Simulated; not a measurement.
# MgSnO3: the cost of one run

Computed with an electronic-structure code (DFT PBE, scalar-relativistic, plane waves, PAW, unless a step's input says otherwise).

1 further run of the same task is left out (it didn't finish).

## 1. The structure to begin with

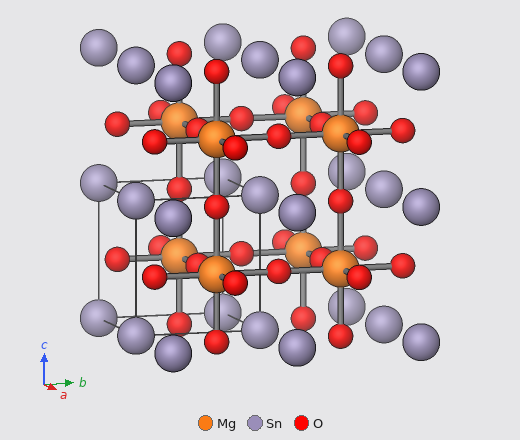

The starting structure, seen slightly off an axis (magnesium orange, tin purple, oxygen red). 2×2×2 cells are drawn. Atoms on the faces are drawn again on the opposite ones.

As a file:

```cif
data_structure
_symmetry_space_group_name_H-M 'P 1'
_symmetry_Int_Tables_number 1
_cell_length_a 3.8717
_cell_length_b 3.9966
_cell_length_c 4.2074
_cell_angle_alpha 90.000
_cell_angle_beta 90.000
_cell_angle_gamma 90.000
_cell_volume 65.10
loop_
_atom_site_label
_atom_site_type_symbol
_atom_site_fract_x
_atom_site_fract_y
_atom_site_fract_z
_atom_site_occupancy
Mg1 Mg 0.50000 0.50000 0.50000 1
Sn1 Sn 0.00000 0.00000 0.00000 1
O1 O 0.00000 0.50000 0.50000 1
O2 O 0.50000 0.50000 0.00000 1
O3 O 0.50000 0.00000 0.50000 1
```

Recipe of the guess: species swapped into a database cell of TiPbO3 (Pmmm, No. 47), with Mg on the Ti sites and Sn on the Pb sites. Its size is a rough estimate.

## 2. The guess as it stands, on a coarse mesh

The input, input.yaml:

```yaml
crystal:
  lattice:
    - [3.8716608, 0.0, 0.0]
    - [0.0, 3.99655309, 0.0]
    - [0.0, 0.0, 4.20737123]
  atoms:
    - { symbol: Mg, position: [0.5, 0.5, 0.5] }
    - { symbol: Sn, position: [0.0, 0.0, 0.0] }
    - { symbol: O, position: [0.0, 0.5, 0.5] }
    - { symbol: O, position: [0.5, 0.5, 0.0] }
    - { symbol: O, position: [0.5, 0.0, 0.5] }
basis:
  ecutwfc: 420
kpoints:
  mp_grid: { grid: [4, 4, 4] }
hamiltonian:
  xc: pbe
scf:
  occupations: { method: gaussian, width: 0.1 }
  lower_state_search: "off"
output:
  forces: true
  stress: true
  eigenvalues: true
```

Started as:

```
$ dft run input.yaml --threads 1 --pin off --max-ram 2560MiB --backend cpu --events-out ev --progress --plain --runs-dir out
```

What time and memory should one allow on 1 thread of Arm Neoverse V2, shared host?

About 2.9 s, with a peak of 0.33 GiB.
